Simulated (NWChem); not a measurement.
**Energy and gradient calculation of C2H7NSi**

The run: energy and gradient calculation of C2H7NSi. Method and program: B3LYP/def2-SVP, RKS (NWChem 7.3.0).

The geometry comes from this level: PBE0-D4/def2-TZVP.

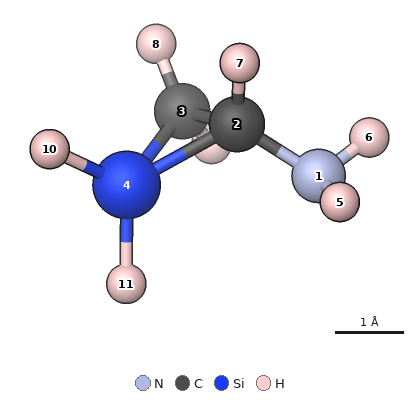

Fig. 1: The input geometry (ball-and-stick view, seen at a tilt; atoms are numbered from 1 in the order of the input).

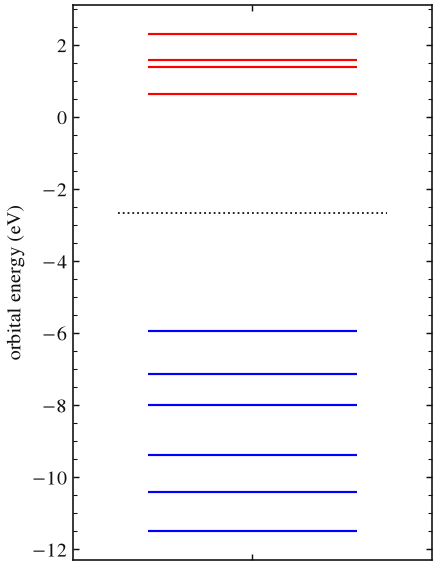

Fig. 2: Orbital energies near the frontier; the dotted line parts filled from empty levels, and levels within 0.02 eV of each other stand side by side. Highest filled −5.96 eV, lowest empty 0.64 eV, 6.60 eV apart.

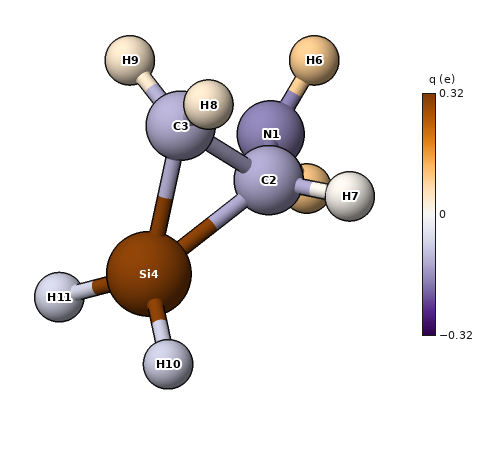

Fig. 3: Mulliken charges, as the colour of each atom (ball-and-stick view, seen at a tilt; atoms are numbered from 1 in the order of the input; Mulliken charges depend strongly on the basis). By element: N −0.17, C −0.13 to −0.12, Si +0.30 and H −0.08 to +0.10 e.

These pictures come from the run below.

Input file
```python
from ase import Atoms
from ase.calculators.nwchem import NWChem

molecule = Atoms(['N', 'C', 'C', 'Si', 'H', 'H', 'H', 'H', 'H', 'H', 'H'], positions=[
    [-1.337200, 0.826100, -0.314200],
    [0.048100, 0.587400, -0.015100],
    [0.296100, -0.519700, 1.025200],
    [0.845000, -0.955900, -0.685100],
    [-1.450400, 1.288300, -1.206000],
    [-1.774000, 1.401500, 0.397500],
    [0.701400, 1.454200, 0.118600],
    [1.025100, -0.311700, 1.801300],
    [-0.607900, -0.997000, 1.390600],
    [2.288700, -0.939900, -1.005500],
    [0.030300, -1.890100, -1.486800],
])

calc = NWChem(
    label='mol',
    theory='dft',
    memory='2200 mb',
    basis='def2-SVP',
    basispar='spherical bse',
    dft={'xc': 'b3lyp', 'mult': '1', 'grid': 'fine', 'convergence': 'energy 1e-08', 'iterations': '100', 'mulliken': None},
)
molecule.calc = calc

forces = molecule.get_forces()
e = molecule.get_potential_energy()
print(f"E = {e:.6f} eV")
print("forces (eV/A):")
for s, f in zip(molecule.symbols, forces):
    print(f"{s:2s} {f[0]:10.5f} {f[1]:10.5f} {f[2]:10.5f}")
print("dipole (e A):", molecule.get_dipole_moment().round(4))
```

File mol.nwi
```
title "mol"

permanent_dir mol

scratch_dir mol

start mol

geometry units angstrom nocenter noautosym noautoz
  N  -1.3371999999999999e+00 8.2609999999999995e-01 -3.1419999999999998e-01
  C  4.8099999999999997e-02 5.8740000000000003e-01 -1.5100000000000001e-02
  C  2.9609999999999997e-01 -5.1970000000000005e-01 1.0251999999999999e+00
  Si 8.4499999999999997e-01 -9.5589999999999997e-01 -6.8510000000000004e-01
  H  -1.4503999999999999e+00 1.2883000000000000e+00 -1.2060000000000000e+00
  H  -1.7740000000000000e+00 1.4015000000000000e+00 3.9750000000000002e-01
  H  7.0140000000000002e-01 1.4541999999999999e+00 1.1860000000000000e-01
  H  1.0250999999999999e+00 -3.1169999999999998e-01 1.8012999999999999e+00
  H  -6.0790000000000000e-01 -9.9700000000000000e-01 1.3906000000000001e+00
  H  2.2887000000000000e+00 -9.3989999999999996e-01 -1.0055000000000001e+00
  H  3.0300000000000001e-02 -1.8900999999999999e+00 -1.4867999999999999e+00
end

memory 2200 mb

basis spherical bse noprint
   * library def2-SVP
end

dft
  xc b3lyp
  mult 1
  grid fine
  convergence energy 1e-08
  iterations 100
  mulliken
end

task dft gradient
```

Launched with:
```bash
export ASE_NWCHEM_COMMAND="nwchem PREFIX.nwi > PREFIX.nwo"
python run.py
```

The program's output
```
E = -11549.662116 eV
forces (eV/A):
N     0.00987   -0.33897   -0.00998
C    -0.26801    0.03913    0.03317
C     0.02643    0.05081    0.03204
Si    0.20101   -0.30097   -0.36983
H    -0.07194    0.19247   -0.28899
H    -0.15761    0.21428    0.20589
H     0.25495    0.31208    0.04921
H     0.25125    0.05132    0.28272
H    -0.29527   -0.15375    0.14043
H     0.08197   -0.00740   -0.02206
H    -0.03270   -0.05893   -0.05271
dipole (e A): [ 0.0122  0.2623 -0.0014]
```

Key numbers

| quantity | value |
| --- | --- |
| outcome | converged |
| total energy | −424.442258 hartree |
| basis functions | 95 |
| largest force | 0.517 eV/Å |
| HOMO | −5.96 eV |
| LUMO | 0.64 eV |
| dipole moment | 1.26 D |
| hardware | 1 thread of Intel Xeon (Granite Rapids), 192 GiB of memory available, shared host |
| wall time | 29 s |
| peak memory | 0.12 GiB |
